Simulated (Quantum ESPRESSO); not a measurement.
# Band structure of puckered PbS, 1 layer

Puckered PbS, 1 layer; a = 4.244 Å in the plane. These bands were taken from a PBE calculation by Quantum ESPRESSO. Dots are the computed points. Zero is the top of the valence band.

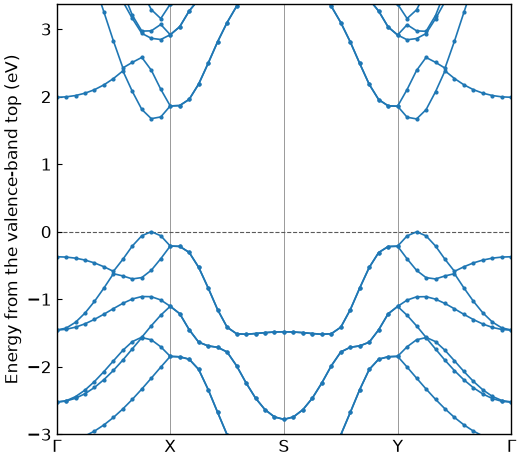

Along this path the valence-band top lies between X and Γ (about 17 % of the way from X) and the conduction-band bottom between Y and Γ (about 17 % of the way from Y). The gap is 1.67 eV, only 2 meV less than the smallest vertical one. Another maximum, between Y and Γ (about 17 % of the way from Y), lies only 2 meV lower. Another minimum, between X and Γ (about 17 % of the way from X), lies only 4 meV higher. Gaps from PBE tend to fall short of measured ones, often by a third or more. Spin–orbit coupling is left out.

| point | highest filled (eV) | lowest empty (eV) | difference (eV) |
| --- | --- | --- | --- |
| Γ | −0.37 | 1.99 | 2.36 |
| X | −0.21 | 1.86 | 2.07 |
| S | −1.48 | 4.03 | 5.51 |
| Y | −0.21 | 1.86 | 2.07 |

Some of these levels lie outside the frame of the plot.

Measured cost of this study's runs, whether or not they are used above (Quantum ESPRESSO's pw.x, PBE, PbS, 4 atoms, cutoff 40 Ry), all on 4 MPI ranks of Intel Xeon Platinum 8259CL at 2.50GHz (Skylake/Cascade Lake), shared host:

| run | k-mesh | wall time |
| --- | --- | --- |
| SCF | 8×8×1 | 98 s |
| bands at fixed density | – | 2.1 min |

Each time is that of one step. Some steps read the files of earlier runs, which need not all be listed here.

[This study's Quantum ESPRESSO runs used version 7.5.]
